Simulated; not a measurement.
**Ligand exchange: BH(CH3)(NH2) + C3H6O2 → BH(CH3)(OH) + C3H7NO**

Species: BH(CH3)(NH2), singlet; C3H6O2 (propionic acid) `CCC(=O)O`, singlet; BH(CH3)(OH), singlet; C3H7NO (propionamide) `CCC(N)=O`, singlet. The partners trade NH2 for OH: B–NH2 and C–OH bonds give way to B–OH and C–NH2.

Shapes, held fixed at every level: PBE0-D4/def2-TZVP. Flexible molecules stand in one conformer, not always the lowest. Programs: an electronic-structure code. The zero-point and thermal change to 298 K, harmonic and unscaled (PBE0-D4/def2-TZVP), is -1.4 kJ/mol.

```json
{"level": "B3LYP-D4/def2-TZVPP", "kind": "global hybrid", "ΔH(298 K) (kJ/mol)": "-6.1", "less CCSD(T)/CBS estimate": "-1.7", "core time (sum over the molecules)": "36 s"}
{"level": "BHLYP-D4/def2-TZVPP", "kind": "global hybrid", "ΔH(298 K) (kJ/mol)": "-6.9", "less CCSD(T)/CBS estimate": "-2.5", "core time (sum over the molecules)": "26 s"}
{"level": "PBE0-D4/def2-TZVPP", "kind": "global hybrid", "ΔH(298 K) (kJ/mol)": "-4.1", "less CCSD(T)/CBS estimate": "+0.3", "core time (sum over the molecules)": "23 s"}
{"level": "B2PLYP/def2-TZVPP", "kind": "double hybrid", "ΔH(298 K) (kJ/mol)": "-5.1", "less CCSD(T)/CBS estimate": "-0.7", "core time (sum over the molecules)": "47 s"}
{"level": "MP2/def2-SVP", "kind": "perturbation theory", "ΔH(298 K) (kJ/mol)": "-5.4", "less CCSD(T)/CBS estimate": "-1.0", "core time (sum over the molecules)": "–"}
{"level": "CCSD(T)/def2-SVP", "kind": "coupled cluster or CI", "ΔH(298 K) (kJ/mol)": "-2.7", "less CCSD(T)/CBS estimate": "+1.7", "core time (sum over the molecules)": "46 s"}
{"level": "CCSD(T)/CBS estimate", "kind": "coupled cluster or CI", "ΔH(298 K) (kJ/mol)": "-4.4", "less CCSD(T)/CBS estimate": "0.0", "core time (sum over the molecules)": "23 min"}
```

The highest level, CCSD(T)/CBS estimate, gives ΔH(298 K) = -4.4 kJ/mol; the levels span -6.9 to -2.7. The column of differences is taken from that level and isn't an error. No measured value is set beside it here. The CBS estimate extrapolates MP2 from def2-TZVPP and def2-QZVPP and adds CCSD(T) − MP2 in the triple-zeta set, cores frozen. Core time is wall time times threads, on shared x86 and Arm servers, and rough.

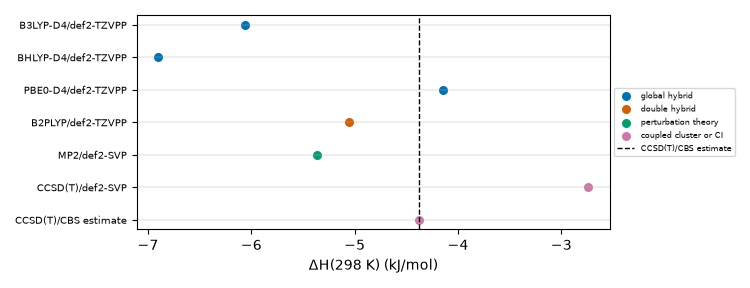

The values of the table, level by level.

Cost: 24 of the runs behind this (inputs of 8 to 12 atoms) took 1.2 s to 2.3 min of wall time each (median 2.5 s), on 2 to 4 threads of Arm Neoverse V1 (where recorded). Of these: PBE0-D4/def2-TZVPP single point (4 runs), 1.2 to 2.2 s each; BHLYP-D4/def2-TZVPP single point (4 runs), 1.4 to 2.5 s each; B3LYP-D4/def2-TZVPP single point (4 runs), 1.6 to 3.8 s each; CCSD(T)/def2-SVP single point (4 runs), 1.4 to 5.5 s each; PBE0-D4/def2-TZVP vibrational analysis (4 runs), 39 s to 2.3 min each. The times give a sense of scale, and aren't a controlled comparison. Some hosts were shared, so the times are rough. The program was a development build.
